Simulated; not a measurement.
```
Tl As F
1.0
     3.67770    0.00000    0.00000
     0.00000    3.67770    0.00000
     0.00000    0.00000    6.59835
Tl As F
1 1 4
Direct
  0.00000 0.00000 0.00000
  0.50000 0.50000 0.50000
  0.50000 0.00000 0.68454
  0.00000 0.50000 0.31546
  0.50000 0.00000 0.31546
  0.00000 0.50000 0.68454
```

Space group P4/mmm; a cell that goes back to a database of computed crystals (as listed there, or changed since), not necessarily the ambient phase; started from the NaHoF4-123 prototype, which need not be the ambient phase.

Level of theory: DFT, PBEsol, plane waves, PAW.

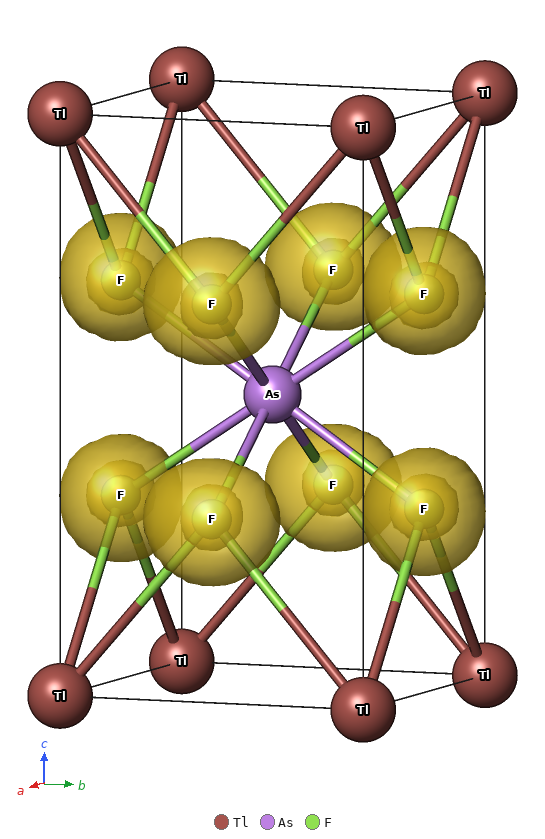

TlAsF₄. Isosurface of the electron localisation function at 0.75 (yellow), seen slightly off an axis. Only the valence region is drawn (cores and ρ < 0.01 e/Å³ removed). Sticks mark near contacts.

In a PAW calculation such maps are meaningful between the atoms, not at the nuclei.

### What do the ELF domains correspond to?

The surface consists of four regions wrapped around F (the valence shell of each), counted in one cell of 6 atoms. Regions shared between cells count once. Profiles from the grid: As–F (2.21 Å): the ELF peaks at about 0.80 in the valence shell of F, 0.6 Å from its nucleus, and drops to about 0.25 between the two atoms; no shared electron pair shows on this line. Tl–F (2.78 Å): the ELF is about 0.10 at the midpoint; no shared electron pair shows on this line.

Run time: the PBEsol relaxation behind this (6 atoms in its input) took 24 s (wall time) on 2 threads of AMD EPYC 7R13 (Zen 3), with a peak memory of 0.66 GiB. Launch command: `dft run input.yaml --threads 2 --pin off --max-ram 20275MiB --backend cpu --events-out ev --progress --plain --runs-dir out`. The host was shared, and the program was a development build.
